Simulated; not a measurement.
BNH₄SO: several calculations on one system

**1. Relaxation**

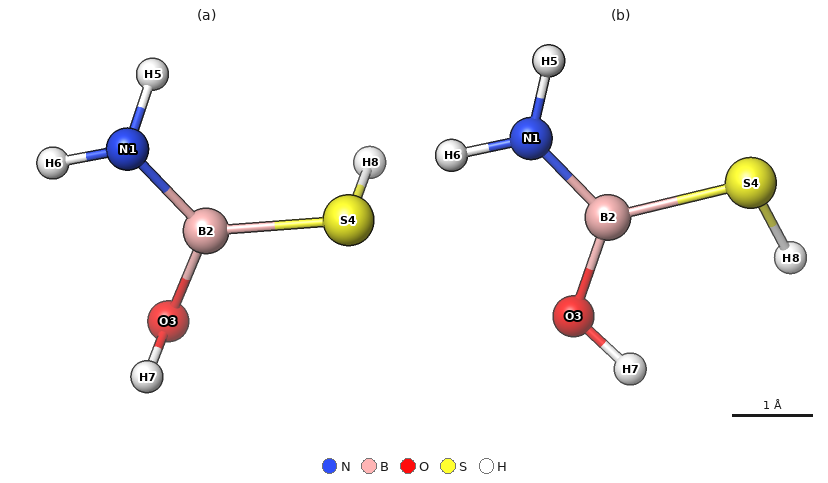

The structure of BNH$_{4}$SO (coarse preliminary run) before (left) and after (right) a relaxation, at one scale.

A ball-and-stick model, seen face on.

Computed with an electronic-structure code, RKS PBE-D4/def2-SVP.

Input file:
```yaml
crystal:
  periodic: [false, false, false]
  atoms:
    - {symbol: N, position_ang: [0.774400, 1.049100, 0.036100]}
    - {symbol: B, position_ang: [0.041000, -0.266500, -0.077200]}
    - {symbol: O, position_ang: [0.050200, -1.192000, 1.036300]}
    - {symbol: S, position_ang: [-0.779000, -0.736500, -1.661900]}
    - {symbol: H, position_ang: [-0.021800, 1.809900, -0.072500]}
    - {symbol: H, position_ang: [1.127600, 1.193000, 0.983700]}
    - {symbol: H, position_ang: [0.925400, -1.732800, 0.903900]}
    - {symbol: H, position_ang: [-2.025700, -0.181400, -1.204300]}
basis:
  gaussian: {orbitals: def2-SVP}
hamiltonian: {xc: pbe, dispersion: d4}
relax: {f_tol: 0.03, max_steps: 250}
```

Summarise the run.

H8 moves most after the best rigid fit: 1.20 Å. By element the largest moves are H 1.20 Å, S 0.54 Å, O 0.32 Å, N 0.32 Å, B 0.23 Å. Among the contacts that change: N1–B2 1.510 → 1.412 Å, N1–H5 1.107 → 1.017 Å, S4–H8 1.439 → 1.361 Å, B2–O3 1.448 → 1.380 Å. Among the angles between lasting bonds that change: B2–N1–H5 104.0° → 124.1°, H5–N1–H6 104.1° → 114.5°, B2–N1–H6 111.1° → 121.3°. Among other motions, groups turn about B2–O3 by about 80°, B2–S4 by about 65°. The optimiser took 14 steps.

**2. Relaxation**

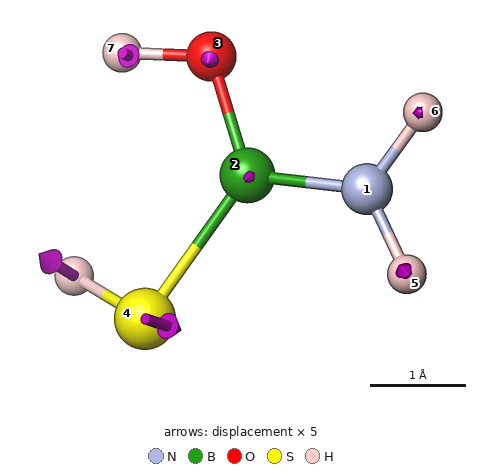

This is a relaxation of BNH$_{4}$SO. The starting structure is drawn; purple arrows show the displacements, 5 times their true length. The two geometries are superimposed by the best rigid fit.

A ball-and-stick model, seen at a tilt.

Computed with RKS PBE0-D4/def2-TZVP. Set-up: force threshold 0.005 eV/Å; at most 200 steps.

Describe the change and its energy.

Over 6 accepted moves (8 points after the start) the energy falls by 0.031 eV. The largest force component goes from 0.58 to 0.0046 eV/Å. The line search rejected the trial steps at points 3, 7 of the run, counted from 0. An H atom moves most after the best rigid fit: 0.14 Å. By element the largest moves are H 0.14 Å, S 0.13 Å, O 0.04 Å, B 0.02 Å. N stays in place. Near-neighbour distances that change, for instance: H–S 1.361 → 1.341 Å, B–S 1.861 → 1.844 Å, H–N 1.017 → 1.002 Å, H–O 0.971 → 0.957 Å.

**3. Energy map**

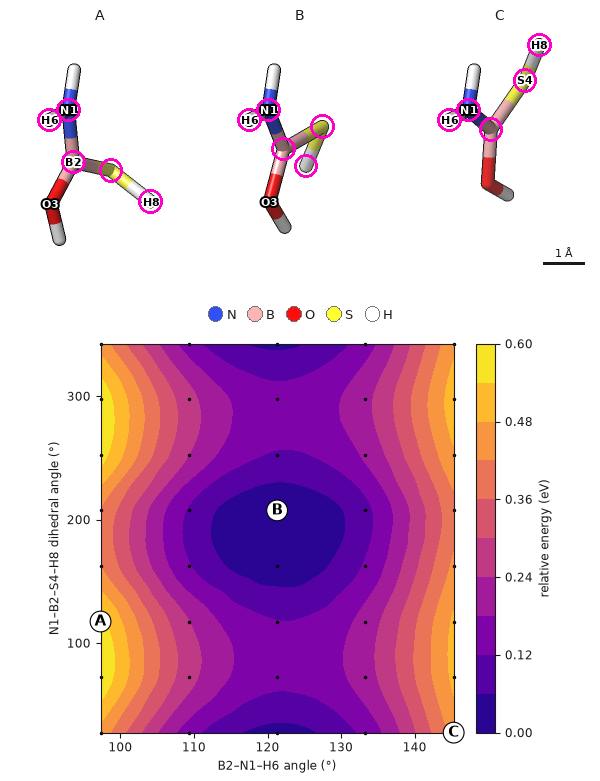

BNH4SO: one B–N–H angle and one N–B–S–H dihedral angle are varied on a grid, with the rest of the molecule carried along rigidly. The map is interpolated between the computed points (dots). The lettered frames are marked on it. The picture is a stick view, seen almost along the central bond, with a slight tilt. The ringed atoms are those of the scanned coordinates.

Level of theory: PBE-D4 (def2-TZVPP), on geometries moved rigidly from the minimum at PBE0-D4/def2-TZVP. Energies are counted from the PBE0-D4/def2-TZVP minimum geometry at the same level.

Describe the energy landscape.

Answer. In pairs of (B2–N1–H6 angle (°); N1–B2–S4–H8 dihedral angle (°)): the lowest computed point lies at (121.3, 207.5) (0.008 eV), the highest at (97.3, 72.5) (0.588 eV). The frames lie at A (97.3, 117.5): 0.560 eV, B (121.3, 207.5): 0.008 eV, C (145.3, 27.5): 0.441 eV.

The computed points:

Rows: B2–N1–H6 angle (°); columns: N1–B2–S4–H8 dihedral angle (°); values in eV.

|  | 27.5 | 72.5 | 117.5 | 162.5 | 207.5 | 252.5 | 297.5 | 342.5 |
| --- | --- | --- | --- | --- | --- | --- | --- | --- |
| 97.3 | 0.455 | 0.588 | 0.560 | 0.422 | 0.417 | 0.566 | 0.582 | 0.451 |
| 109.3 | 0.147 | 0.262 | 0.241 | 0.125 | 0.113 | 0.240 | 0.261 | 0.148 |
| 121.3 | 0.040 | 0.136 | 0.121 | 0.026 | 0.008 | 0.114 | 0.141 | 0.048 |
| 133.3 | 0.137 | 0.213 | 0.203 | 0.127 | 0.103 | 0.190 | 0.223 | 0.152 |
| 145.3 | 0.441 | 0.494 | 0.489 | 0.432 | 0.401 | 0.470 | 0.510 | 0.465 |

Cost: 43 timed runs behind this (inputs of 8 atoms) took 0.6 to 9.5 s of wall time each (median 0.65 s), on 4 threads (processor not recorded). Among them: PBE-D4/def2-TZVPP (41 runs), 0.6 to 0.75 s each; PBE0-D4/def2-TZVP relaxation, 9.5 s. The times give a sense of scale, and aren't a controlled comparison. The program was a development build.
